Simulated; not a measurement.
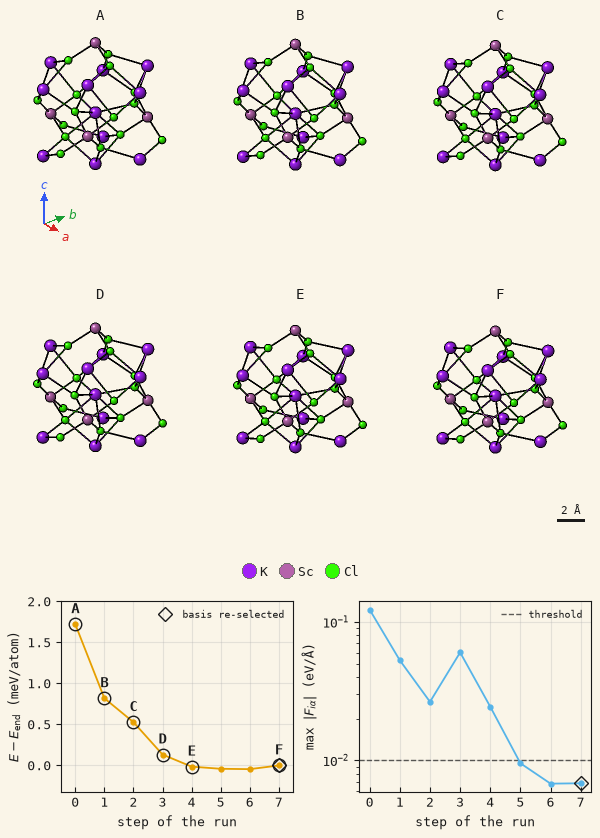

Frames of a relaxation of solid K₃ScCl₆ (built on the Na3GdBr6-146 type type), marked on the history of the run. Style: ball-and-stick. Shown: the atoms within 5.8 Å of the atom that moves most (axes of the conventional cell (3 times the calculation's cell)), slightly off an axis. Lengths and directions refer to the drawn axes.

Theory: DFT, r2SCAN+rVV10, plane waves, PAW. Set-up: plane-wave cutoff 500 eV; k-point mesh 4 × 4 × 4; occupations fermi dirac; smearing width 0.03 eV; no spin polarisation; cell and atoms relaxed; force threshold 0.01 eV/Å; at most 120 steps.

Q: What happens along the run?

A: After 6 accepted moves (7 points after the start) the energy has fallen by 1.7 meV per atom. The largest force component goes from 0.12 to 0.0068 eV/Å. The pressure goes from 0.14 to 0.00 GPa. At 1 point the geometry stayed and the basis and grid were re-selected for the new cell (energy shift of less than 0.05 meV per atom at most each time). The largest move relative to the cell is that of a K atom, 0.16 Å along +c. Largest moves by element: K 0.16 Å, Cl 0.09 Å, Sc 0.04 Å. The volume changes by −1.8 %, with a = b 7.447 → 7.522 Å (+1.0 %), c 18.798 → 18.096 Å (−3.7 %). Some distances before and after: Cl–K 3.251 → 3.383 Å, Cl–K 3.105 → 3.042 Å, Cl–K 3.214 → 3.244 Å, Cl–K 2.994 → 2.968 Å. Bond angles that change, for instance: Cl–K–Cl 148.2° → 143.4°, Cl–K–Cl 144.1° → 139.6°, Cl–K–Cl 83.8° → 79.8°. The space group stays R3 (No. 146). From step 0 to 1: Cl atoms move most (0.02 Å), volume −0.5 %, energy −0.9 meV per atom. From step 1 to 2: a K atom moves most (0.02 Å), volume −0.3 %, energy −0.3 meV per atom. From step 2 to 3: a K atom moves most (0.09 Å), volume −0.4 %, energy −0.4 meV per atom. From step 3 to 4: a K atom moves most (0.04 Å), volume −0.5 %, energy −0.1 meV per atom. From step 4 to 7: a K atom moves most (0.04 Å), energy +0.0 meV per atom.

```csv
step,"E − E(0), meV/atom","largest force component, eV/Å","pressure, GPa","volume, Å³/atom",note
0,0.00,0.1226,0.14,30.092,
1,-0.90,0.0528,-0.12,29.951,
2,-1.19,0.0265,-0.05,29.859,
3,-1.59,0.0603,-0.06,29.735,
4,-1.74,0.0244,0.01,29.583,
5,-1.76,0.0095,0.01,29.566,
6,-1.77,0.0068,0.00,29.558,
7,-1.72,0.0068,0.00,29.558,"same geometry, new basis"
```

The r2SCAN+rVV10 relaxation behind this (10 atoms in its input) took 5.5 min on 4 threads of AMD EPYC (Zen 3), with a peak memory of 1.8 GiB. Launch command: `dft run input.yaml --threads 4 --pin off --max-ram 4608MiB --backend cpu --events-out ev --progress --plain --runs-dir out`. The host was shared, so the time is rough. The program was a development build.
